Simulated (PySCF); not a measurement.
EPR calculation of C$_{4}$ClF$_{3}$N

C$_{4}$ClF$_{3}$N, multiplicity 2, computed with UKS B3LYP, pcH-1 on C Cl F N, non-relativistic, mean-field spin-orbit, GIAO (PySCF 2.14.0).

It belongs to a series of runs on one base structure; here: H removed from sp2 C.

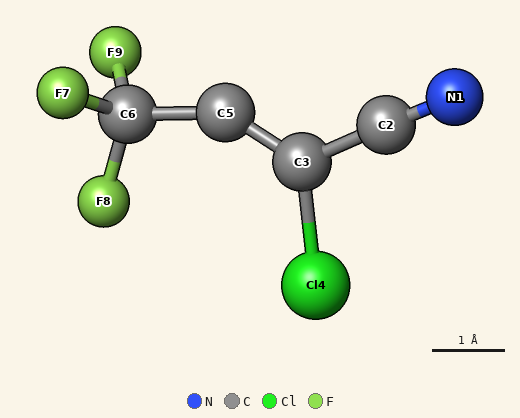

The structure (ball-and-stick view, seen at a tilt; atoms are numbered from 1 in the order of the input). Bond lengths as drawn: C–C 1.29 to 1.46 Å, C–Cl 1.78 Å, C–F 1.34 to 1.35 Å and C–N 1.14 Å.

## Key numbers

```csv
quantity,value
outcome,converged
total energy,−966.795098 hartree
⟨S²⟩,0.763
isotropic g,2.0021
hardware,"1 CPU thread, shared host"
wall time,64 s
peak memory,0.8 GiB
```

## Input
```
{"job": {"kind": "epr", "basis": "pcH-1"}, "charge": 0, "multiplicity": 2}
N      3.015899     1.542544     0.584112
C      2.133780     0.869183     0.314457
C      1.061654     0.004669    -0.028787
Cl     1.658628    -1.540978    -0.691867
C     -0.184928     0.301296     0.121129
C     -1.563773    -0.164855    -0.037596
F     -2.216372    -0.214491     1.128807
F     -1.618546    -1.410845    -0.559119
F     -2.272780     0.619470    -0.856317
```

The first line tells a small driver script what to run in PySCF; the rest is the geometry in Å.

Launched with:
```bash
OMP_NUM_THREADS=1 python <driver script> task.json out
```

## Output
```
UKS, coarse grid
  cycle   1  E = -966.58390912  |g| = 7.59e-01
  cycle   2  E = -965.79246507  |g| = 1.60e+00
  cycle   3  E = -966.74579753  |g| = 3.32e-01
  cycle   4  E = -966.79031193  |g| = 1.07e-01
  cycle   5  E = -966.79386254  |g| = 4.84e-02
  cycle   6  E = -966.79497923  |g| = 1.41e-02
  cycle   7  E = -966.79508933  |g| = 5.79e-03
  cycle   8  E = -966.79512332  |g| = 2.28e-03
  cycle   9  E = -966.79513542  |g| = 1.74e-03
  cycle  10  E = -966.79514069  |g| = 7.05e-04
UKS, final grid
  cycle   1  E = -966.79509667  |g| = 6.66e-04
  cycle   2  E = -966.79509706  |g| = 9.23e-04
  cycle   3  E = -966.79509745  |g| = 2.92e-04
  cycle   4  E = -966.79509760  |g| = 3.38e-04
  cycle   5  E = -966.79509780  |g| = 1.11e-04
  cycle   6  E = -966.79509780  |g| = 2.75e-05
E = -966.79509780 Eh   <S^2> = 0.7625 (exact 0.7500)
g shifts (ppm)      1          2          3
  rmc          -197       -197       -197
  gc             31          6         38
  oz_so       -3978        874       2841
  total       -4143        684       2682
hyperfine (MHz)  atom isotope    a_iso     a_fc   dipolar eigenvalues
    0   14N      -0.24      -0.25     -3.23      0.68      2.56
    1   13C      46.70      46.72     -3.32     -0.47      3.79
    2   13C      10.53      10.61    -17.75      1.34     16.41
    3  35Cl      10.25       8.89    -27.94    -23.43     51.37
    4   13C     285.56     286.09    -84.71    -58.82    143.53
    5   13C       1.92       1.94     -4.48     -4.04      8.52
    6   19F       5.48       5.37    -16.28     -6.21     22.49
    7   19F     105.29     104.40    -97.77    -90.60    188.37
    8   19F       5.01       4.90    -16.05     -6.16     22.21
```

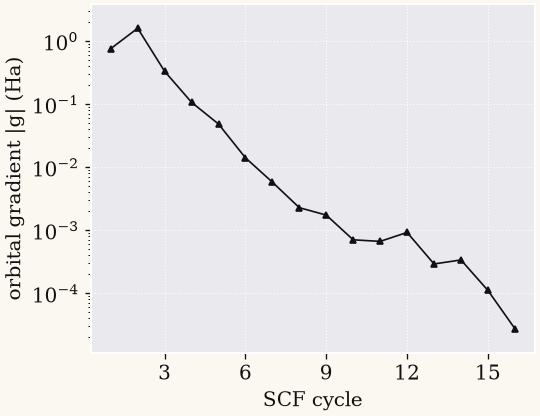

Convergence of the self-consistent field: orbital gradient |g| against the SCF cycle. All cycles printed in the log are drawn one after another.

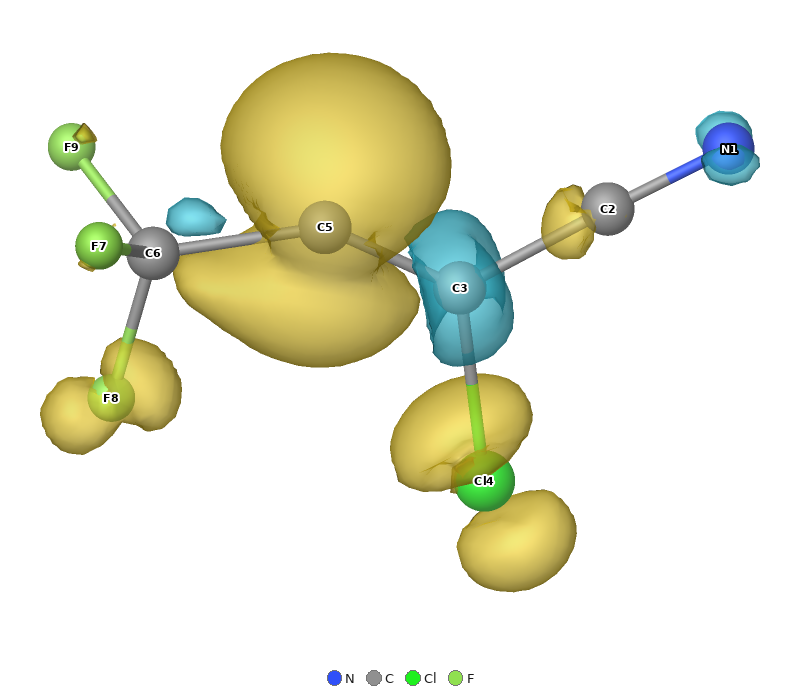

Isosurfaces of the spin density at +0.03 (yellow) and −0.03 e/Å³ (cyan), seen at a tilt. The unpaired spin (1 electron) lies mostly on C5 (about 0.7) and Cl4 (about 0.1), in electrons by Hirshfeld's partition.

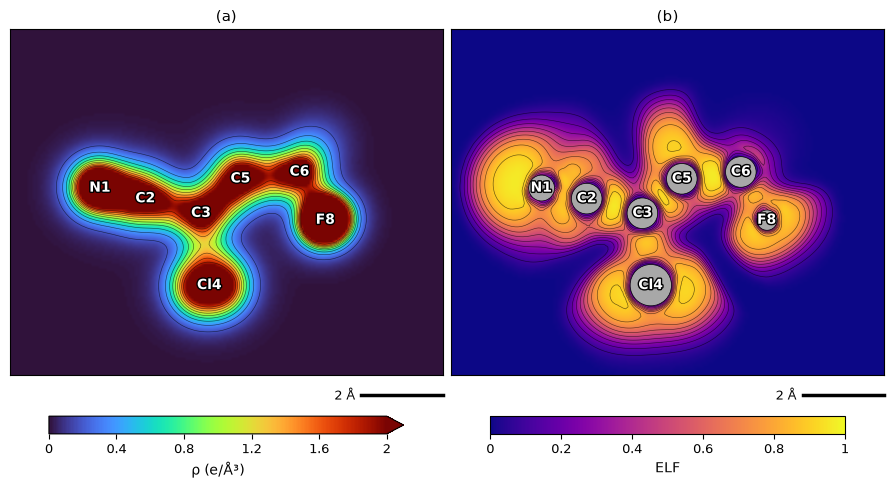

(a) electron density; (b) ELF on the plane of atoms C5, C6 and F8. Grey discs, where drawn, cover atomic cores. The section cuts through N, C, Cl and F sites. C–N (1.14 Å): ρ at the midpoint is about 3.6 e/Å³; the ELF peaks at about 0.85 between the atoms (a multiple bond by its length, whose ELF region spreads away from the axis). C–C (1.29 Å): ρ at the midpoint is about 2.5 e/Å³; the ELF peaks at about 0.95 between the atoms (a multiple bond by its length, whose ELF region spreads away from the axis).

Hardware: one thread of Arm Neoverse V1. The machine was shared with other jobs.
